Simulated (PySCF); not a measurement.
CH8B2: saddle-point search (part 1 of 3)

CH8B2 (diborane mono Me), computed with HF/3-21G, RHF, sfX2C (PySCF 2.14.0).

Figures and captions count atoms from 1; the log counts them from 0 in places.

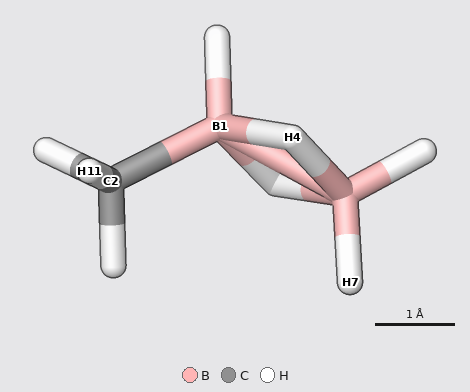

Figure 1. The structure as given in the input (stick view, seen at a tilt; atoms are numbered from 1 in the order of the input). Bond lengths as drawn: B–B 1.82 Å, B–C 1.60 Å, B–H 1.17 to 1.33 Å and C–H 1.09 Å.

Input file (calc.py)
```python
from pyscf import gto
from pyscf.geomopt.geometric_solver import kernel as optimise

system = gto.Mole()
system.atom = 'start.xyz'
system.basis = '3-21g'
system.cart = True
system.max_memory = 1860
system.verbose = 3
system.build()

mf = system.RHF()
mf = mf.sfx2c1e()
converged, mol_eq = optimise(mf, maxsteps=60, transition=True, hessian=True)
print('converged:', converged)
print(mol_eq.tostring())

mf.reset(mol_eq)
system = mol_eq
mf.kernel()
etot = mf.e_tot
print('Final energy', etot)
```

File start.xyz
```
11

B     -0.376320     0.465420     0.016470
C     -0.993740    -0.833680     0.711750
H      0.241916     1.206812     0.689826
H      0.309544     0.165652    -1.086404
B     -0.596622     0.822308    -1.751301
H     -0.130645     1.786780    -2.233233
H     -1.209480     0.100812    -2.446670
H     -1.283760     1.134814    -0.689809
H     -1.915170    -1.143750     0.221340
H     -1.256090    -0.639390     1.750940
H     -0.320540    -1.688150     0.703570
```

Command:
```bash
OMP_NUM_THREADS=1 python calc.py
```

Log
```
converged SCF energy = -91.3552259544599

#|     Arguments passed to driver run_optimizer():      |#
customengine              <pyscf.geomopt.geometric_solver.PySCFEngine object>
maxiter                   60
transition                True
----------------------------------------------------------
 Transition state optimization requested.
Custom engine selected.
Requested bond order-based connectivity but it is not available in the current engine
Bonds will be generated from interatomic distances less than 1.20 times sum of covalent radii
33 internal coordinates being used (instead of 33 Cartesians)
Internal coordinate system (atoms numbered from 1):
Distance 1-2
Distance 1-3
Distance 1-4
Distance 1-5
Distance 1-8
Distance 2-9
Distance 2-10
Distance 2-11
Distance 4-5
Distance 5-6
Distance 5-7
Distance 5-8
Angle 2-1-4
Angle 2-1-5
Angle 2-1-8
Angle 3-1-4
Angle 3-1-5
Angle 3-1-8
Angle 4-1-8
Angle 5-1-8
Angle 1-2-9
Angle 1-2-10
Angle 1-2-11
Angle 9-2-10
Angle 9-2-11
Angle 10-2-11
Angle 1-4-5
Angle 1-5-7
Angle 1-5-8
Angle 4-5-6
Angle 4-5-7
Angle 4-5-8
Angle 6-5-7
Angle 6-5-8
Angle 7-5-8
Angle 1-8-5
Out-of-Plane 1-2-3-5
Out-of-Plane 1-4-5-8
Out-of-Plane 5-1-4-8
Out-of-Plane 5-1-6-7
Dihedral 3-1-2-9
Dihedral 3-1-2-10
Dihedral 3-1-2-11
Dihedral 4-1-2-9
Dihedral 4-1-2-10
Dihedral 4-1-2-11
Dihedral 5-1-2-9
Dihedral 5-1-2-10
Dihedral 5-1-2-11
Dihedral 8-1-2-9
Dihedral 8-1-2-10
Dihedral 8-1-2-11
Dihedral 2-1-4-5
Dihedral 3-1-4-5
Dihedral 8-1-4-5
Dihedral 2-1-5-4
Dihedral 2-1-5-6
Dihedral 2-1-5-7
Dihedral 2-1-5-8
Dihedral 3-1-5-4
Dihedral 3-1-5-6
Dihedral 3-1-5-7
Dihedral 3-1-5-8
Dihedral 4-1-5-6
Dihedral 4-1-5-7
Dihedral 4-1-5-8
Dihedral 8-1-5-4
Dihedral 8-1-5-6
Dihedral 8-1-5-7
Dihedral 2-1-8-5
Dihedral 3-1-8-5
Dihedral 4-1-8-5
Dihedral 1-4-5-6
Dihedral 1-4-5-7
Dihedral 1-4-5-8
Dihedral 4-5-8-1
Dihedral 6-5-8-1
Dihedral 7-5-8-1
Translation-X 1-11
Translation-Y 1-11
Translation-Z 1-11
Rotation-A 1-11
Rotation-B 1-11
Rotation-C 1-11
<class 'geometric.internal.Distance'> : 12
<class 'geometric.internal.Angle'> : 24
<class 'geometric.internal.OutOfPlane'> : 4
<class 'geometric.internal.Dihedral'> : 38
<class 'geometric.internal.TranslationX'> : 1
<class 'geometric.internal.TranslationY'> : 1
<class 'geometric.internal.TranslationZ'> : 1
<class 'geometric.internal.RotationA'> : 1
<class 'geometric.internal.RotationB'> : 1
<class 'geometric.internal.RotationC'> : 1
> ===== Optimization Info: ====
> Job type: Transition state optimization
> Maximum number of optimization cycles: 60
> Initial / maximum trust radius (Angstrom): 0.010 / 0.030
> Convergence Criteria:
> Will converge when all 5 criteria are reached:
>  |Delta-E| < 1.00e-06
>  RMS-Grad  < 3.00e-04
>  Max-Grad  < 4.50e-04
>  RMS-Disp  < 1.20e-03
>  Max-Disp  < 1.80e-03
> === End Optimization Info ===

Geometry optimization cycle 1
Cartesian coordinates (Angstrom)
 Atom        New coordinates             dX        dY        dZ
   B  -0.376320   0.465420   0.016470    0.000000  0.000000  0.000000
   C  -0.993740  -0.833680   0.711750    0.000000  0.000000  0.000000
   H   0.241916   1.206812   0.689826   -0.000000  0.000000  0.000000
   H   0.309544   0.165652  -1.086404    0.000000  0.000000  0.000000
   B  -0.596622   0.822308  -1.751301    0.000000  0.000000  0.000000
   H  -0.130645   1.786780  -2.233233    0.000000 -0.000000  0.000000
   H  -1.209480   0.100812  -2.446670    0.000000  0.000000  0.000000
   H  -1.283760   1.134814  -0.689809    0.000000  0.000000  0.000000
   H  -1.915170  -1.143750   0.221340    0.000000  0.000000  0.000000
   H  -1.256090  -0.639390   1.750940    0.000000  0.000000  0.000000
   H  -0.320540  -1.688150   0.703570    0.000000  0.000000  0.000000

WARN: Mole.unit (angstrom) is changed to Bohr

converged SCF energy = -91.3552259543326
--------------- sfX2C1eRHF_Scanner gradients ---------------
         x                y                z
0 B     0.0014097855     0.0094787879    -0.0040728870
1 C     0.0113408673    -0.0008997434     0.0042451832
2 H    -0.0041034747    -0.0072919233     0.0048667341
3 H    -0.0028664136     0.0007521145     0.0015297444
4 B    -0.0008914566     0.0001610538    -0.0045010288
5 H    -0.0041384378    -0.0052364014    -0.0032969601
6 H     0.0038054720     0.0065969087    -0.0018122539
7 H     0.0026078662    -0.0030177583    -0.0001691599
8 H    -0.0018173721     0.0033011488     0.0010043189
9 H    -0.0033197570    -0.0015224171     0.0015269353
10 H    -0.0020270794    -0.0023217701     0.0006793737
----------------------------------------------
cycle 1: E = -91.3552259543  dE = -91.3552  norm(grad) = 0.0235637
>> Using Hessian data provided via params...
>> Initial Cartesian Hessian Eigenvalues
Hessian Eigenvalues:  -1.612e-03 -1.292e-04 -2.117e-09 -3.179e-10  9.852e-10  1.237e-04  5.801e-04
 3.528e-03  1.274e-02  2.329e-02  3.749e-02  4.681e-02    .....    7.537e-01  8.636e-01  8.668e-01

== Summary of harmonic free energy analysis ==
Note: Rotational symmetry is set to 1 regardless of true symmetry
1 Imaginary Frequencies (cm^-1): 55.685i
Note: Free energy does not include contribution from imaginary mode(s)

Free energy contributions calculated at @ 300.00 K:
Zero-point vibrational energy:                                   60.9714 kcal/mol
H   (Trans + Rot + Vib = Tot):   1.4904 +   0.8942 +   0.8328 =   3.2174 kcal/mol
S   (Trans + Rot + Vib = Tot):  37.1678 +  23.0167 +   4.0691 =  64.2536 cal/mol/K
TS  (Trans + Rot + Vib = Tot):  11.1503 +   6.9050 +   1.2207 =  19.2761 kcal/mol

Ground State Electronic Energy    : E0                        =   -91.35522595 au (    -57326.2698 kcal/mol)
Free Energy Correction (Harmonic) : ZPVE + [H-TS]_T,R,V       =     0.07157290 au (        44.9127 kcal/mol)
Gibbs Free Energy (Harmonic)      : E0 + ZPVE + [H-TS]_T,R,V  =   -91.28365305 au (    -57281.3571 kcal/mol)

Step    0 : Gradient = 7.105e-03/1.214e-02 (rms/max) Energy = -91.3552259543
Hessian Eigenvalues:  -1.167e-04 -2.225e-08 -6.024e-10  6.884e-09  1.059e-05  3.288e-05  3.566e-05
 3.174e-03  1.025e-02  1.542e-02  1.872e-02  2.053e-02    .....    3.591e-01  3.620e-01  3.732e-01

Geometry optimization cycle 2
Cartesian coordinates (Angstrom)
 Atom        New coordinates             dX        dY        dZ
   B  -0.377182   0.467192   0.019259   -0.000862  0.001772  0.002789
   C  -0.997026  -0.832596   0.706776   -0.003286  0.001084 -0.004974
   H   0.242751   1.220258   0.682709    0.000835  0.013446 -0.007117
   H   0.312315   0.164155  -1.080884    0.002771 -0.001497  0.005520
   B  -0.595758   0.817821  -1.745600    0.000864 -0.004487  0.005701
   H  -0.126825   1.785763  -2.225302    0.003820 -0.001017  0.007931
   H  -1.209707   0.088360  -2.437362   -0.000227 -0.012452  0.009308
   H  -1.285920   1.134365  -0.687971   -0.002160 -0.000449  0.001838
   H  -1.921500  -1.140478   0.221258   -0.006330  0.003272 -0.000082
   H  -1.249456  -0.641711   1.747722    0.006634 -0.002321 -0.003218
   H  -0.322596  -1.685502   0.685868   -0.002056  0.002648 -0.017702
converged SCF energy = -91.3558532414434
--------------- sfX2C1eRHF_Scanner gradients ---------------
         x                y                z
0 B     0.0010107172     0.0078179045    -0.0035470502
1 C     0.0099333836    -0.0011010336     0.0033814988
2 H    -0.0030670037    -0.0054041825     0.0045221567
3 H    -0.0022633435     0.0003687710     0.0014459455
4 B    -0.0006677085    -0.0003548877    -0.0023756796
5 H    -0.0031353239    -0.0036085752    -0.0031790948
6 H     0.0026978810     0.0049720885    -0.0022831942
7 H     0.0020481058    -0.0027280390     0.0000380123
8 H    -0.0018323968     0.0027457000     0.0012223586
9 H    -0.0028799051    -0.0009050826     0.0006484981
10 H    -0.0018444062    -0.0018026634     0.0001265488
----------------------------------------------
cycle 2: E = -91.3558532414  dE = -0.000627287  norm(grad) = 0.0192112
Step    1 : Displace = 1.017e-02/1.798e-02 (rms/max) Trust = 1.000e-02 (=) Grad = 5.792e-03/1.055e-02 (rms/max) E (change) = -91.3558532414 (-6.273e-04) Quality = 1.000
Hessian Eigenvalues:  -1.451e-04 -2.225e-08 -6.020e-10  6.884e-09  1.068e-05  3.302e-05  3.571e-05
 3.174e-03  1.025e-02  1.542e-02  1.872e-02  2.053e-02    .....    3.591e-01  3.620e-01  3.732e-01

Geometry optimization cycle 3
Cartesian coordinates (Angstrom)
 Atom        New coordinates             dX        dY        dZ
   B  -0.378775   0.469641   0.022486   -0.001593  0.002449  0.003227
   C  -1.001440  -0.831308   0.700690   -0.004414  0.001288 -0.006086
   H   0.243404   1.238645   0.670035    0.000653  0.018387 -0.012674
   H   0.315515   0.162523  -1.074526    0.003199 -0.001632  0.006358
   B  -0.595074   0.812233  -1.738364    0.000685 -0.005588  0.007236
   H  -0.121824   1.784196  -2.213184    0.005001 -0.001567  0.012118
   H  -1.210398   0.072058  -2.423069   -0.000691 -0.016302  0.014293
   H  -1.289241   1.134573  -0.686386   -0.003321  0.000208  0.001585
   H  -1.930583  -1.135300   0.222891   -0.009083  0.005178  0.001632
   H  -1.237156  -0.647563   1.745685    0.012301 -0.005852 -0.002037
   H  -0.325333  -1.682064   0.660195   -0.002737  0.003438 -0.025673
converged SCF energy = -91.3564790662655
--------------- sfX2C1eRHF_Scanner gradients ---------------
         x                y                z
0 B     0.0007655312     0.0058077582    -0.0026518441
1 C     0.0076324421    -0.0013717216     0.0019492916
2 H    -0.0019689295    -0.0031702312     0.0035769296
3 H    -0.0014198488    -0.0000775335     0.0012020939
4 B    -0.0004186136    -0.0008685950    -0.0002101881
5 H    -0.0019848988    -0.0019005488    -0.0026079028
6 H     0.0015472935     0.0031085265    -0.0023282427
7 H     0.0012588057    -0.0022248797     0.0001741557
8 H    -0.0016846403     0.0020669745     0.0014239338
9 H    -0.0022553278    -0.0001809649    -0.0000376548
10 H    -0.0014718138    -0.0011887846    -0.0004905722
----------------------------------------------
cycle 3: E = -91.3564790663  dE = -0.000625825  norm(grad) = 0.0138896
Step    2 : Displace = 1.458e-02/2.545e-02 (rms/max) Trust = 1.414e-02 (+) Grad = 4.188e-03/7.996e-03 (rms/max) E (change) = -91.3564790663 (-6.258e-04) Quality = 1.000
Hessian Eigenvalues:  -2.487e-04 -2.225e-08 -6.017e-10  6.884e-09  1.083e-05  3.315e-05  3.573e-05
 3.174e-03  1.025e-02  1.542e-02  1.872e-02  2.053e-02    .....    3.591e-01  3.620e-01  3.732e-01

Geometry optimization cycle 4
Cartesian coordinates (Angstrom)
 Atom        New coordinates             dX        dY        dZ
   B  -0.384473   0.472582   0.025618   -0.005697  0.002941  0.003132
   C  -1.008705  -0.829698   0.696094   -0.007266  0.001610 -0.004597
   H   0.238022   1.262405   0.650912   -0.005381  0.023760 -0.019123
   H   0.319276   0.162385  -1.066831    0.003761 -0.000138  0.007695
   B  -0.592136   0.806426  -1.732542    0.002938 -0.005807  0.005822
   H  -0.111620   1.782415  -2.196733    0.010205 -0.001782  0.016451
   H  -1.206720   0.051771  -2.405874    0.003678 -0.020288  0.017195
   H  -1.294426   1.136178  -0.690184   -0.005185  0.001605 -0.003798
   H  -1.944884  -1.128058   0.230713   -0.014300  0.007242  0.007822
   H  -1.214443  -0.661124   1.749167    0.022713 -0.013561  0.003482
   H  -0.330799  -1.677637   0.626082   -0.005466  0.004427 -0.034113
converged SCF energy = -91.3568995779922
--------------- sfX2C1eRHF_Scanner gradients ---------------
         x                y                z
0 B     0.0006640345     0.0032702487    -0.0013144821
1 C     0.0040066113    -0.0013362166     0.0003674170
2 H    -0.0010556312    -0.0009495767     0.0017928671
3 H    -0.0004206699    -0.0003688774     0.0006655882
4 B    -0.0001031300    -0.0009356093     0.0009755796
5 H    -0.0008160224    -0.0004908870    -0.0012883050
6 H     0.0005816647     0.0012199310    -0.0014406387
7 H     0.0003481473    -0.0013631284    -0.0000106718
8 H    -0.0011846123     0.0013054057     0.0012980823
9 H    -0.0011461938     0.0002126737    -0.0001814421
10 H    -0.0008741982    -0.0005639636    -0.0008639944
----------------------------------------------
cycle 4: E = -91.356899578  dE = -0.000420512  norm(grad) = 0.00742442
Step    3 : Displace = 2.047e-02/3.466e-02 (rms/max) Trust = 2.000e-02 (+) Grad = 2.239e-03/4.240e-03 (rms/max) E (change) = -91.3568995780 (-4.205e-04) Quality = 1.000
Hessian Eigenvalues:  -2.936e-04 -2.225e-08 -6.017e-10  6.884e-09  1.085e-05  3.327e-05  3.576e-05
 3.172e-03  1.025e-02  1.542e-02  1.872e-02  2.053e-02    .....    3.591e-01  3.620e-01  3.732e-01

Geometry optimization cycle 5
Cartesian coordinates (Angstrom)
 Atom        New coordinates             dX        dY        dZ
   B  -0.398331   0.476820   0.028463   -0.013859  0.004238  0.002845
   C  -1.017423  -0.827547   0.697644   -0.008717  0.002151  0.001550
   H   0.217371   1.284941   0.638679   -0.020652  0.022536 -0.012233
   H   0.324275   0.168985  -1.055524    0.005000  0.006600  0.011307
   B  -0.583975   0.801531  -1.734327    0.008161 -0.004894 -0.001785
   H  -0.096517   1.778325  -2.190519    0.015102 -0.004090  0.006214
   H  -1.191840   0.030651  -2.396553    0.014880 -0.021120  0.009321
   H  -1.299712   1.139869  -0.704253   -0.005286  0.003691 -0.014069
   H  -1.968214  -1.115291   0.257542   -0.023330  0.012767  0.026829
   H  -1.171551  -0.684639   1.762654    0.042893 -0.023514  0.013486
   H  -0.344997  -1.675983   0.582549   -0.014198  0.001654 -0.043532
converged SCF energy = -91.3568353967778
```

The PySCF run behind this (11 atoms in its input) took 26 s (wall time) on one thread of Arm Neoverse V1. The host was shared with other jobs, which can slow a run.
